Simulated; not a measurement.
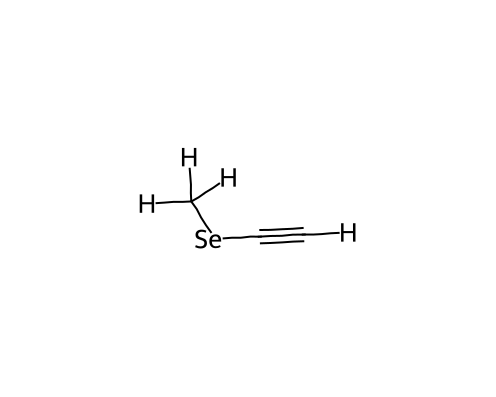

A structural formula.

Question: Transcribe the drawing into SMILES.

Answer: C#C[Se]C

Question: Give the formula, hydrogens included.

Answer: C3H4Se.

Question: An optimisation with PBE0-D4/def2-TZVP gave a structure of which point group?

Answer: Cs.

The parts below concern this one geometry. Atoms keep their numbers from picture to picture. The geometry was computed by an optimisation with PBE0-D4/def2-TZVP.

**Shape**

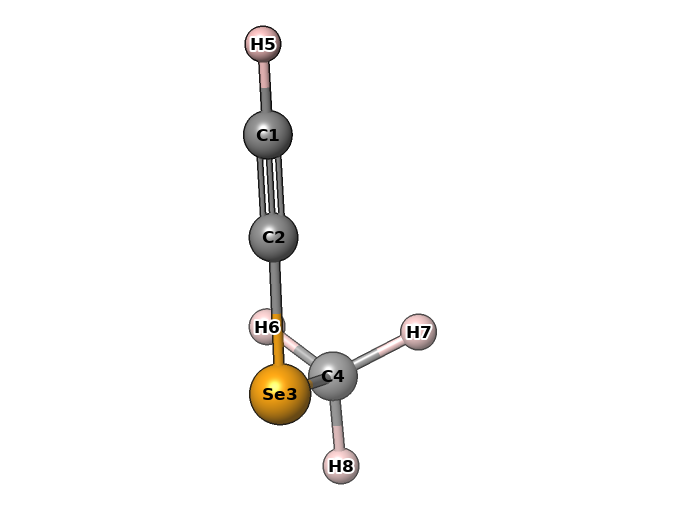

C4 lies behind Se3. The molecule seen a little off the Se3–C4 bond, Se3 in front. Atoms fade into the background with distance from the viewer.

Question: What is the torsion angle C2–Se3–C4–H6? The sign is positive where the front bond must turn clockwise to cover the back bond.

Answer: −61°, synclinal (gauche).

**Levels of theory compared**

Program: an electronic-structure code.

Tabulate HOMO–LUMO gap (eV), HOMO energy (eV), dipole (D) at these levels: B3LYP-D4/def2-TZVPP; PBE-D4/def2-TZVPP; r2SCAN-D4/def2-TZVPP; ωB97M-V/def2-TZVPP.

```csv
level,HOMO–LUMO gap (eV),HOMO energy (eV),dipole (D)
B3LYP-D4/def2-TZVPP,5.54,−6.15,1.50
PBE-D4/def2-TZVPP,3.98,−5.28,1.51
r2SCAN-D4/def2-TZVPP,4.44,−5.49,1.58
ωB97M-V/def2-TZVPP,10.02,−8.46,1.48
```

**Thermal motion**

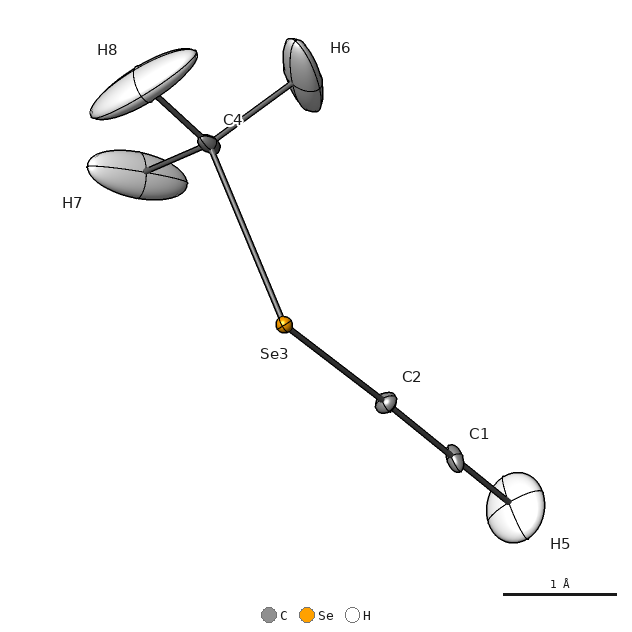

Displacement ellipsoids at the 50 % level, from the internal vibrations of the free molecule (harmonic, no overall translation or rotation; no half-axis is drawn under 0.075 Å). Vibrations computed with RKS PBE0-D4/def2-TZVP. Temperature: 298 K.

Question: Which atom moves most?

Answer: H8, with U_eq = 0.0591 Å².

Question: Does H7 move more along its bond or across it?

Answer: Across it: the root-mean-square amplitude is 0.085 Å along the bond and up to 0.365 Å across, since bending and torsion are softer than stretching.

List U_eq and the three principal root-mean-square amplitudes for each kind of atom.

```tsv
atom	U_eq (Å²)	rms amplitudes (Å)
C1	0.0040	0.038, 0.045, 0.092
C2	0.0035	0.038, 0.066, 0.068
Se3	0.00023	0.007, 0.010, 0.023
C4	0.0044	0.017, 0.044, 0.104
H5	0.0312	0.079, 0.187, 0.229
H6, H7	0.0530	0.083, 0.137, 0.365
H8	0.0591	0.101, 0.181, 0.366
```

**Charges**

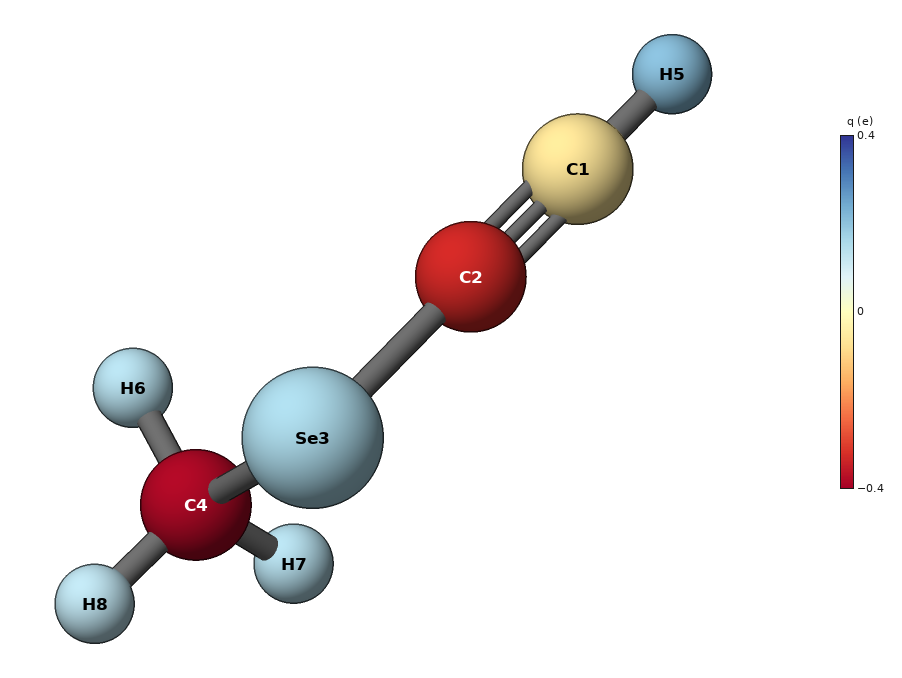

Atoms are coloured by their Mulliken charges. Level of theory: RKS PBE-D4/def2-TZVPP.

List the Mulliken charges.

```json
{"atom": "C1", "value (e)": "−0.06"}
{"atom": "C2", "value (e)": "−0.33"}
{"atom": "Se3", "value (e)": "0.16"}
{"atom": "C4", "value (e)": "−0.38"}
{"atom": "H5", "value (e)": "0.21"}
{"atom": "H6", "value (e)": "0.14"}
{"atom": "H7", "value (e)": "0.14"}
{"atom": "H8", "value (e)": "0.13"}
```

Mulliken values depend strongly on the basis set and can even reverse the polarity of a bond.

Wall time of the runs with 8 atoms in the input: PBE-D4/def2-TZVPP single point, 2.9 s; B3LYP-D4/def2-TZVPP single point, 5.5 s; r2SCAN-D4/def2-TZVPP single point, 5.5 s; wB97M-V/def2-TZVPP single point, 14 s; PBE0-D4/def2-TZVP relaxation, 24 s; PBE0-D4/def2-TZVP vibrational analysis, 2.3 min. They ran on 2 threads of Arm Neoverse V1. Launch command: `dft run in.yaml --threads 2 --pin off --events-out ev --progress --plain --max-ram 4352MiB`. This isn't a like-for-like benchmark. The hosts were shared, and the program was a development build.
